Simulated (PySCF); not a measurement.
## Electronic structure of C₄H₆FNSi in real space

```xyz
13

C    -1.0111   -1.1389    0.2832
C    -0.5127    0.2334   -0.0569
C    -1.2584    1.3136    0.1204
F    -2.5128    1.2680    0.6090
Si    1.2242    0.3989   -0.7686
C     2.3607   -0.4231    0.4694
N     3.0500   -0.9332    1.2287
H    -2.0061   -1.0994    0.7198
H    -0.3330   -1.6161    0.9897
H    -1.0449   -1.7583   -0.6124
H    -0.9624    2.3287   -0.0998
H     1.6400    1.7951   -0.8910
H     1.3623   -0.3683   -2.0094
```

Geometry: GFN2-xTB.

Computed with PySCF 2.14.0, PBE0/pcSseg-1, SCF density, gas phase, non-relativistic.

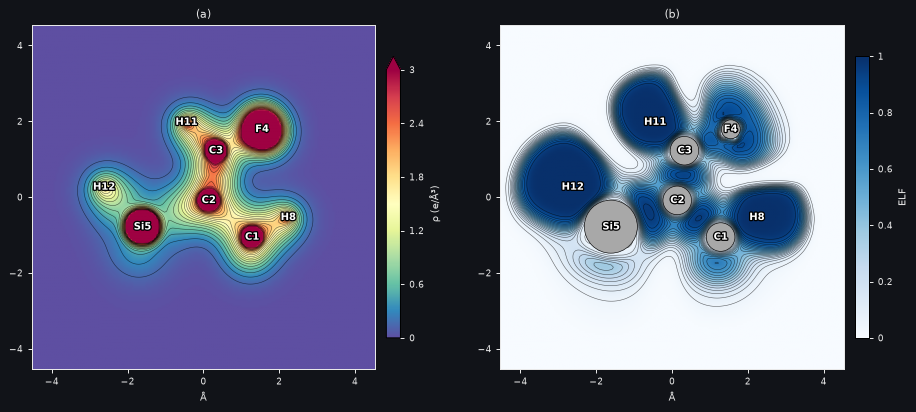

Figure 1. (a) electron density; (b) ELF on the plane of atoms C1, C2 and C3. Grey discs cover the atomic cores in the ELF map.

> What do the fields say about this system?

- The section cuts through C, F, Si and H sites.
- C–C (1.32 Å): the density is about 2.3 e/Å³ at the midpoint; the ELF peaks at about 0.90 between the atoms; a multiple bond.
- C–F (1.35 Å): ρ at the midpoint is about 2.3 e/Å³, with its minimum of 1.8 e/Å³ about 0.5 Å from C; the ELF peaks at about 0.85 between the atoms, as expected for a polar covalent bond.
- C–Si (1.88 Å): ρ at the midpoint is about 0.94 e/Å³; the ELF peaks at about 0.95 between the atoms; a covalent bond.
- C–H (1.08 Å): ρ is about 2.1 e/Å³ halfway; the ELF climbs to about 1 towards the hydrogen, as it does in any bond to H: an ordinary covalent bond to hydrogen.
- C–C (1.50 Å): ρ at the midpoint is about 1.7 e/Å³; the ELF peaks at about 0.95 between the atoms; a covalent bond.
- The ELF also peaks beside F4, away from the bonds: lone-pair regions.

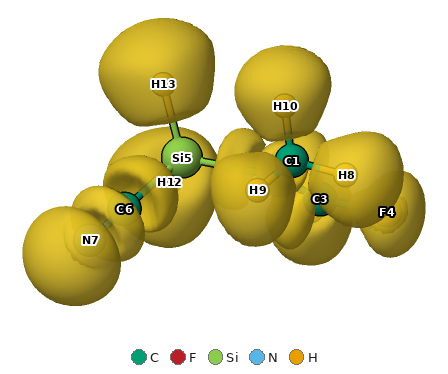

Figure 2. Isosurface of the ELF at 0.75 (yellow), seen from one side. Only the valence region is drawn (cores and ρ < 0.01 e/Å³ removed).

> Describe the localisation domains.

The surface consists of two regions between bonded C–C atoms (shared pairs), one region between bonded C–N atoms (shared pairs), two regions between bonded C–Si atoms (shared pairs), six regions around hydrogen nuclei, one region on F in which the atom's valence shell and bonds are merged and one lobe on N, pointing away from the bonds (lone pairs). Along the contacts the grid gives the following. C–N (1.15 Å): the ELF peaks at about 0.85 between the atoms: a multiple bond.

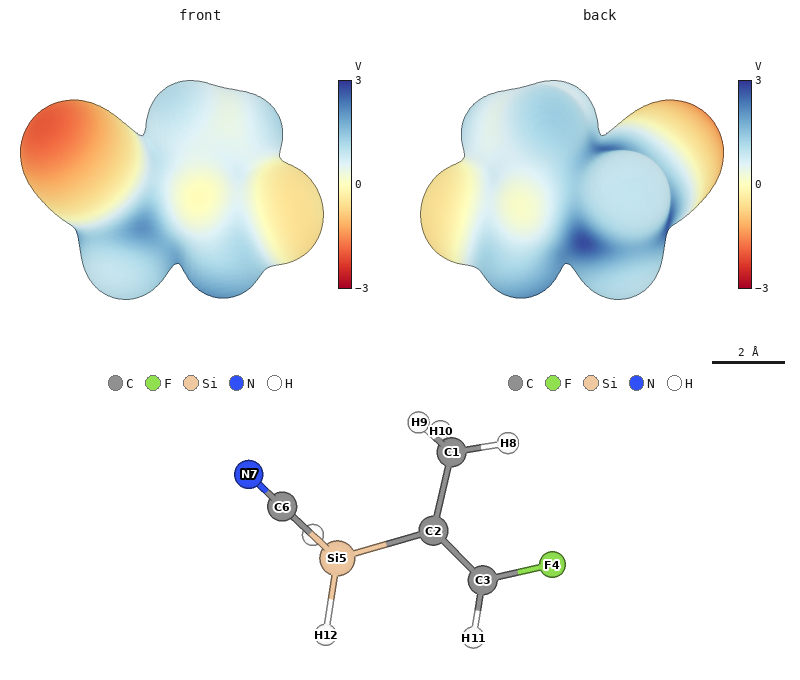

Figure 3. The electrostatic potential painted on the density surface at 0.004 e/bohr³, seen from the front and from behind; the colour scale runs from red (negative) to blue (positive). The bare structure is drawn below in the same view.

> Describe the electrostatic potential map.

The most negative region (about −1.9 V) lies over N7, the most positive (about +2.6 V) over Si5. N7 is a likely acceptor of a hydrogen bond.

> What dipole moment does the calculation give?

Its dipole moment is 3.39 D.

Time and hardware: the PBE0/pcSseg-1 NMR shielding run behind this (13 atoms in its input) needed 40 s (wall time) on one thread of Arm Neoverse N1, with a peak memory of 0.72 GiB. The host was shared with other jobs.
